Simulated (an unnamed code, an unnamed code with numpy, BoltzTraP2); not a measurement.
## SiGeC2 (invented, CuAu-ordered zincblende type): pressure against V/V0, fitted and tested on a withheld row

System: SiGeC2 (invented, CuAu-ordered zincblende type), 1 Si, 1 Ge and 2 C in the cell, space group P-4m2. Cell as run: a = 3.156, b = 3.156, c = 4.453 Å, angles 90.0, 90.0, 90.0°, 4 atoms. From the study “SiGeC2 (invented, CuAu-ordered zincblende type): band edges against volume”.

Method: DFT PBEsol, scalar-relativistic, plane waves, PAW (unnamed code). Settings shared by all rows: cutoff 420 eV, 8×8×6 k-mesh. A parabola through the 4 points from -10.5 to 6.6 GPa with the conduction minimum at M gives a gap of 1.38 eV and a slope of -3 meV/GPa at zero pressure. Semilocal functionals usually give gaps that are too small, and light masses that are too light along with them. Spin–orbit coupling is left out, which can shift and split bands of the heavier elements. The structure was built on a prototype and is not known to exist; its stability against other structures was not tested.

Results; the value marked ? is withheld:

| V/V0 | pressure (GPa) |
| --- | --- |
| 0.85 | 45.89 |
| 0.9 | 26.56 |
| 0.94 | 14.30 |
| 0.97 | 6.60 |
| 1 | 0.00 |
| 1.03 | ? |
| 1.06 | -10.53 |

Q: What pressure should the row at V/V0 = 1.03 hold? Fit a suitable law to the other rows.

**Law.** The bulk modulus is B = −dP/d ln V, and it changes with volume, so the pressure is fitted as a parabola in u = ln(V/0.97). In symbols, P = c0 + c1 u + c2 u², with pressure in GPa.

**Fit.** Least squares on 6 rows gives c0 = 6.5265, c1 = -233.904 and c2 = 480.614.

| V/V0 | u | computed | fit | computed − fit |
| --- | --- | --- | --- | --- |
| 0.85 | -0.13206 | 45.89 | 45.798 | 0.092 |
| 0.9 | -0.074901 | 26.56 | 26.743 | -0.183 |
| 0.94 | -0.031416 | 14.30 | 14.349 | -0.049 |
| 0.97 | 0 | 6.60 | 6.527 | 0.073 |
| 1 | 0.030459 | 0.00 | -0.152 | 0.152 |
| 1.06 | 0.088728 | -10.53 | -10.444 | -0.086 |

At V = 0.97, where u = 0, the slope gives B = −dP/d ln V = 234 GPa. The fit crosses zero pressure at u = 0.0297, V = 0.9993.

**Prediction.** At V/V0 = 1.03, u = 0.060018, so the law predicts -5.781 GPa. The computed value is -5.67 GPa, 0.111 above the prediction. The row lies between fitted rows, so this is an interpolation. The miss is about equal to the rms residual of the fit, 0.116.

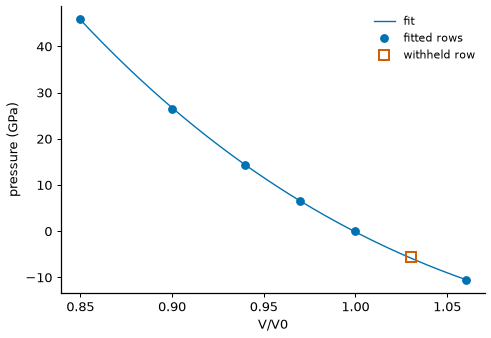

The rows, the fitted law and the withheld row.

Measured cost of this study's runs, whether or not they are used above (PBEsol, SiGeC2, 4 atoms), all on 4 threads of Arm Neoverse V2, shared host:

| program | run | k-mesh | cutoff | dense mesh | runs | wall time |
| --- | --- | --- | --- | --- | --- | --- |
| unnamed code | SCF | 6×6×4 | 420 eV | – | 1 | 0.64 s |
| unnamed code | cell relaxation | 6×6×4 | 420 eV | – | 1 | 3.2 s |
| unnamed code | cell relaxation | 8×8×6 | 420 eV | – | 8 | 3.2 to 6.5 s each |
| unnamed code | SCF, dense-mesh levels and bands, from a saved state | 8×8×6 | 420 eV | 14×14×10 | 7 | 4.5 to 5.1 s each |
| unnamed code | SCF and states at listed k-points, from a saved state | 8×8×6 | 420 eV | – | 9 | 1.7 to 4 s each |
| BoltzTraP2 | BoltzTraP2 interpolation and integration | – | – | 14×14×10 | 6 | 3.4 to 4.7 s each |

[Hosts, paths, dates, database ids (printed as entryN), source tags and the programs' standing remarks are cut or masked in the printed files.]
